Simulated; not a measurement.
**Nudged elastic band, with input and output: AlH₂F**

System: AlH₂F.
Method: RKS B3LYP-D4/def2-TZVP.

It belongs to a series of runs on one base structure; here: band between the two ends.

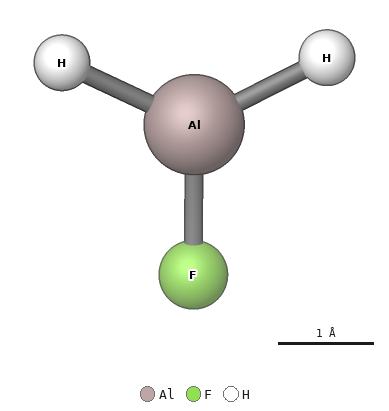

*The structure as given in the input (ball-and-stick view, seen at a tilt). Sticks mark near contacts.*

## Input file
```yaml
crystal:
  periodic: [false, false, false]
  atoms:
    - { symbol: Al, position_ang: [0.401529, 0.0, 0.174626] }
    - { symbol: F, position_ang: [0.44737, 0.0, 1.829319] }
    - { symbol: H, position_ang: [1.780577, 0.0, -0.575792] }
    - { symbol: H, position_ang: [-1.017377, 0.0, -0.497351] }
basis:
  gaussian: { orbitals: def2-TZVP }
hamiltonian:
  xc: b3lyp
  dispersion: d4
neb:
  order_check: false
  images: 5
  f_tol: 0.05
  max_iterations: 60
  spring: { min: 2.0, max: 10.0 }
  final_atoms:
    - { symbol: Al, position_ang: [-0.04501162, 0.0, -0.94403494] }
    - { symbol: F, position_ang: [1.30892219, 0.0, 1.47053709] }
    - { symbol: H, position_ang: [1.94207277, 0.0, 0.78399239] }
    - { symbol: H, position_ang: [-1.59388434, 0.0, -0.37969253] }
  initial_path:
    images:
      - { positions_ang: [[0.401529, 0.0, 0.174626], [0.44737, 0.0, 1.829319], [1.780577, 0.0, -0.575792], [-1.017377, 0.0, -0.497351]] }
      - { positions_ang: [[0.26757487, 0.0, 0.11661014], [0.70685646, 0.0, 1.69915346], [1.76673566, 0.0, -0.29423282], [-1.129068, 0.0, -0.59072878]] }
      - { positions_ang: [[0.13362075, 0.0, 0.05859428], [0.96634292, 0.0, 1.56898792], [1.75289433, 0.0, -0.01267363], [-1.240759, 0.0, -0.68410656]] }
      - { positions_ang: [[-0.00033338, 0.0, 0.00057841], [1.22582938, 0.0, 1.43882238], [1.73905299, 0.0, 0.26888555], [-1.35245, 0.0, -0.77748434]] }
      - { positions_ang: [[-0.01522612, 0.0, -0.3142927], [1.25352699, 0.0, 1.44939395], [1.80672625, 0.0, 0.44058783], [-1.43292811, 0.0, -0.64488707]] }
      - { positions_ang: [[-0.03011887, 0.0, -0.62916382], [1.28122459, 0.0, 1.45996552], [1.87439951, 0.0, 0.61229011], [-1.51340622, 0.0, -0.5122898]] }
      - { positions_ang: [[-0.04501162, 0.0, -0.94403494], [1.30892219, 0.0, 1.47053709], [1.94207277, 0.0, 0.78399239], [-1.59388434, 0.0, -0.37969253]] }
```

Hardware: 1 thread of Arm Neoverse V2, 24 GiB of memory available, shared host.

Launched with:
```bash
dft run input.yaml --threads 1 --pin off --max-ram 2048MiB --backend cpu --events-out ev --progress --plain --runs-dir out
```

## Log
```
Engine: dft, aarch64-unknown-linux-gnu
Functional definition: B3LYP
  parameter a0 = 0.2
  parameter ax = 0.72
  parameter ac = 0.81
  exchange = (1 - a0 - ax)*slater_x + ax*b88_x + a0*exact_x
  correlation = (1 - ac)*vwn_rpa_c + ac*lyp_c
503 factors; their error is unknown
mean field evaluation 1: about -9347.6476 eV, gradient 4.1e1 eV
mean field evaluation 2: about -9340.9493 eV, gradient 8.0e1 eV
mean field evaluation 4: about -9350.1378 eV, gradient 6.9e-1 eV
mean field evaluation 8: about -9350.1556 eV, gradient 6.7e-2 eV
mean field -9350.15560296 eV, -343.6118806455 hartree, gradient 2.0e-5 eV, S^2 0.000000; 0 other end points of the search recorded, 0 dependent functions left out
the calculation of the forces begins
reference -9350.15581931 eV, -343.6118885964 hartree; 12, 12 occupied and 68, 68 virtual orbitals, 503 factors
503 factors; their error is unknown
mean field evaluation 16: about -9345.1308 eV, gradient 3.4e1 eV
mean field -9347.14560716 eV, -343.5012653404 hartree, gradient 2.3e-5 eV, S^2 0.000000; 0 other end points of the search recorded, 0 dependent functions left out
[... from here on the field's lines of each further geometry are left out, up to the last ...]
NEB iter   1: max|band force component| = 3.602e0 eV/Å  barrier→ = 4.0262 eV  barrier← = 1.0284 eV  Δτ_max = 0.2000 Å  (179 SCF iters)
NEB iter   2: max|band force component| = 1.964e0 eV/Å  barrier→ = 3.6485 eV  barrier← = 0.6507 eV  Δτ_max = 0.1908 Å  (153 SCF iters)
NEB iter   3: max|band force component| = 1.373e0 eV/Å  barrier→ = 3.4727 eV  barrier← = 0.4750 eV  Δτ_max = 0.1882 Å  (144 SCF iters)
NEB iter   4: max|band force component| = 5.382e-1 eV/Å  barrier→ = 3.4686 eV  barrier← = 0.4708 eV  Δτ_max = 0.0337 Å  (154 SCF iters)
NEB iter   5: max|band force component| = 2.501e-1 eV/Å  barrier→ = 3.4655 eV  barrier← = 0.4678 eV  CI = image 3  Δτ_max = 0.0313 Å  (143 SCF iters)
NEB iter   6: max|band force component| = 1.186e-1 eV/Å  barrier→ = 3.4669 eV  barrier← = 0.4691 eV  CI = image 3  Δτ_max = 0.0045 Å  (144 SCF iters)
the calculation of the forces begins
reference -9347.05208325 eV, -343.4978284001 hartree; 12, 12 occupied and 68, 68 virtual orbitals, 503 factors
503 factors; their error is unknown
mean field -9346.68997813 eV, -343.4845212823 hartree, gradient 1.8e-5 eV, S^2 0.000000; 1 other end points of the search recorded, 0 dependent functions left out
the calculation of the forces begins
reference -9346.69018103 eV, -343.4845287388 hartree; 12, 12 occupied and 68, 68 virtual orbitals, 503 factors
NEB iter   7: max|band force component| = 3.625e-2 eV/Å  barrier→ = 3.4667 eV  barrier← = 0.4689 eV  CI = image 3  Δτ_max = 0.0000 Å  (272 SCF iters)
```

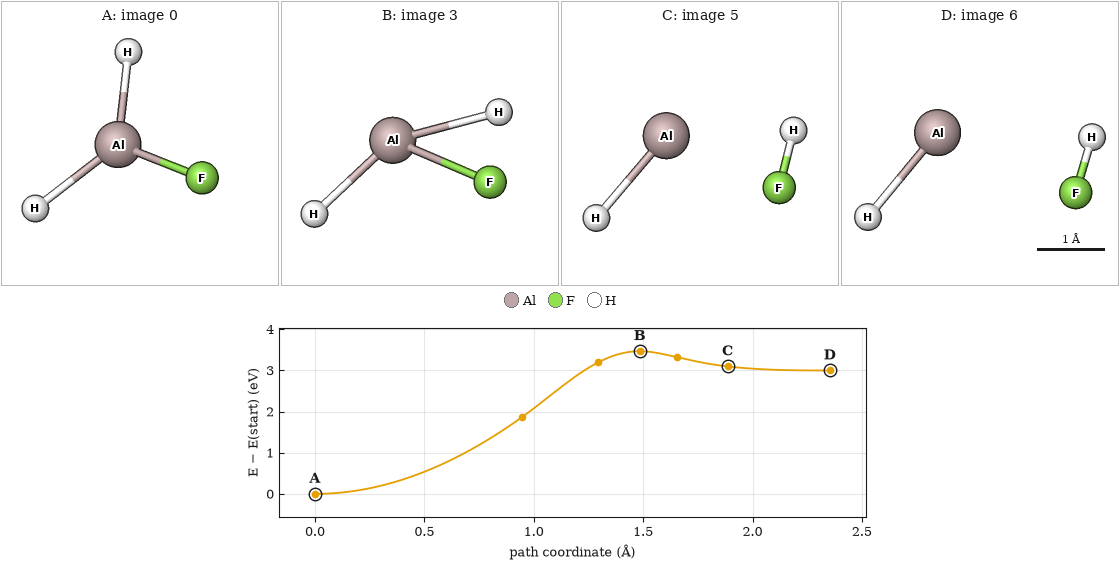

*Images of the last band (counted from 0; ball-and-stick, seen at a tilt) above the energy along the path; the line is a cubic interpolation that uses the forces.*

The highest image is number 3, 3.467 eV above the start and 0.469 eV above the end (the climbing image); the end lies 2.998 eV above the start. The path is 2.35 Å long. The band converged in 7 iterations.

```
Total energy: -9346.74211914 eV, -343.4864374289 hartree
Atom 0 at     0.251288     0.000000    -0.469392 Å, force    -0.018865     0.000000    -0.006567 eV/Å
Atom 1 at     0.972152     0.000000     1.339354 Å, force     0.004749     0.000000     0.013953 eV/Å
Atom 2 at     1.745030    -0.000000     0.443257 Å, force    -0.011957    -0.000000    -0.007089 eV/Å
Atom 3 at    -1.356372    -0.000000    -0.382417 Å, force     0.026073    -0.000000    -0.000297 eV/Å
Dipole moment:    -0.046398     0.000000    -0.185848 e Å
this run last wrote the band of iteration 7 to [file]
```

## The last band as extended XYZ (Å, eV, eV/Å)
```
4
Properties=species:S:1:pos:R:3:forces:R:3 image=0 energy=-9350.20864
Al    0.4015    0.0000    0.1746   -0.0010   0.0000   0.0009
F     0.4474    0.0000    1.8293    0.0009   0.0000   0.0008
H     1.7806    0.0000   -0.5758   -0.0007   0.0000  -0.0003
H    -1.0174    0.0000   -0.4974    0.0008   0.0000  -0.0013
4
Properties=species:S:1:pos:R:3:forces:R:3 image=1 energy=-9348.34603
Al    0.2971    0.0000   -0.1927    0.3672   0.0000   2.0208
F     0.7601    0.0000    1.4549   -1.7403   0.0000   1.0299
H     1.8591    0.0000    0.0677    0.7942   0.0000  -2.5739
H    -1.3042    0.0000   -0.3992    0.5789   0.0000  -0.4768
4
Properties=species:S:1:pos:R:3:forces:R:3 image=2 energy=-9347.01069
Al    0.2764    0.0000   -0.3715    0.3443   0.0000   1.4128
F     0.8844    0.0000    1.3762   -1.2838   0.0000   0.5520
H     1.7897    0.0000    0.3250    0.6347   0.0000  -1.7002
H    -1.3384    0.0000   -0.3989    0.3048   0.0000  -0.2646
4
Properties=species:S:1:pos:R:3:forces:R:3 image=3 energy=-9346.74192
Al    0.2513    0.0000   -0.4694   -0.0189   0.0000  -0.0066
F     0.9722    0.0000    1.3394    0.0047   0.0000   0.0140
H     1.7450    0.0000    0.4433   -0.0120   0.0000  -0.0071
H    -1.3564    0.0000   -0.3824    0.0261   0.0000  -0.0003
4
Properties=species:S:1:pos:R:3:forces:R:3 image=4 energy=-9346.89102
Al    0.2129    0.0000   -0.5734   -0.2333   0.0000  -0.8002
F     1.0479    0.0000    1.3147    0.5179   0.0000  -0.1250
H     1.7319    0.0000    0.5393   -0.1270   0.0000   0.7646
H    -1.3806    0.0000   -0.3498   -0.1575   0.0000   0.1606
4
Properties=species:S:1:pos:R:3:forces:R:3 image=5 energy=-9347.11311
Al    0.1440    0.0000   -0.7419   -0.1721   0.0000  -0.5069
F     1.1147    0.0000    1.3356    0.1746   0.0000   0.0745
H     1.7735    0.0000    0.6379    0.1059   0.0000   0.3335
H    -1.4201    0.0000   -0.3008   -0.1084   0.0000   0.0989
4
Properties=species:S:1:pos:R:3:forces:R:3 image=6 energy=-9347.21086
Al   -0.0450    0.0000   -0.9440   -0.0059   0.0000  -0.0054
F     1.3089    0.0000    1.4705   -0.0136   0.0000  -0.0034
H     1.9421    0.0000    0.7840    0.0055   0.0000   0.0008
H    -1.5939    0.0000   -0.3797    0.0140   0.0000   0.0080
```

## Key numbers

| quantity | value |
| --- | --- |
| outcome | converged |
| highest image above the start | 3.467 eV |
| highest image above the end | 0.469 eV |
| wall time | 41 s |
| peak memory | 0.12 GiB |

## Notes

Whether the highest image is a saddle point, and of what order, was not checked.
